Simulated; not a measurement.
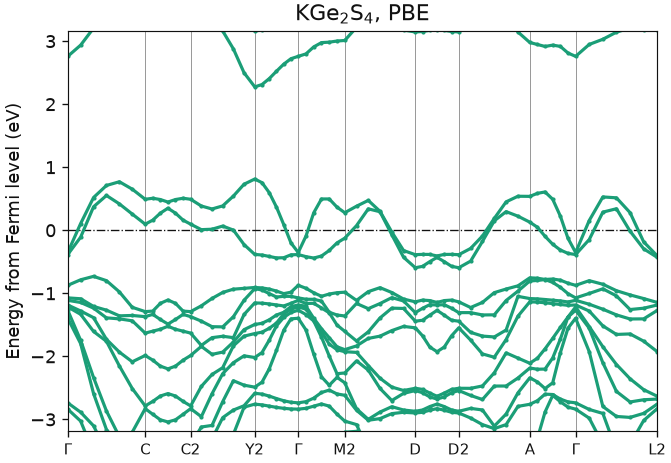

(Drawn from a calculation with the program.)

Band structure. Energies are counted from the Fermi level. The path runs straight from each named point to the next. The path has few k points, so lines between them are rough.

This input was run:

```
crystal:
  lattice:
    - [0.0, 3.784708, 0.0]
    - [6.57344, 0.0, 0.0]
    - [-3.173765, 1.892354, -6.162943]
  atoms:
    - { symbol: K, position: [0.5, 0.5, 0.0] }
    - { symbol: Ge, position: [0.242, 0.7673, 0.516] }
    - { symbol: Ge, position: [0.758, 0.2327, 0.484] }
    - { symbol: S, position: [0.87, 0.478, 0.26] }
    - { symbol: S, position: [0.13, 0.522, 0.74] }
    - { symbol: S, position: [0.381, 0.942, 0.238] }
    - { symbol: S, position: [0.619, 0.058, 0.762] }
  symmetry: { tolerance: 0.0003 }
kpoints:
  mp_grid: { grid: [7, 4, 7], shift: [0, 0, 0] }
  band_path:
    path:
      - [0.0, 0.0, 0.0]
      - [0.54714096, 0.0, 0.27357048]
      - [0.45285904, 0.0, 0.72642952]
      - [0.0, 0.0, 0.5]
      - [0.0, 0.0, 0.0]
      - [0.0, -0.5, 0.5]
      - [0.4983799, -0.5, 0.74918995]
      - [0.5016201, -0.5, 0.25081005]
      - [0.0, -0.5, 0.0]
      - [0.0, 0.0, 0.0]
      - [0.5, -0.5, 0.5]
    npoints: 6
magnetization:
  spin_polarized: false
scf:
  occupations: { method: fermi_dirac, width: 0.0231 }
  lower_state_search: "off"
  max_iter: 200
hamiltonian:
  pseudopotentials: { kind: paw }
  xc: pbe
basis:
  ecutwfc: 420
  fft_grid_basis: typed
output:
  forces: true
  stress: true
  eigenvalues: true
  bader: true
  populations: true
  elf: true
  write_potential: true
  volumetric_format: npy
  dos:
    e_range: [-12, 8]
    de: 0.05
    projected: { site_lists: { Ge: [Ge], K: [K], S: [S] } }
checkpoint:
  read: saved_state
```

**Is there a gap at the Fermi level?**

A metal: bands cross the Fermi level along this path.

**Which levels at Γ lie nearest to the Fermi level?**

At Γ the nearest levels lie 0.35 eV below and 2.76 eV above the Fermi level.

The structure was built from a prototype or by substitution, so it need not be a known phase. The atoms aren't at rest in this cell (largest force 3.1 eV/Å), so the relaxed material can differ.

Timing: the run behind this (7 atoms in its input) took 63 s (wall time) on one thread (processor not recorded). The program was a development build.
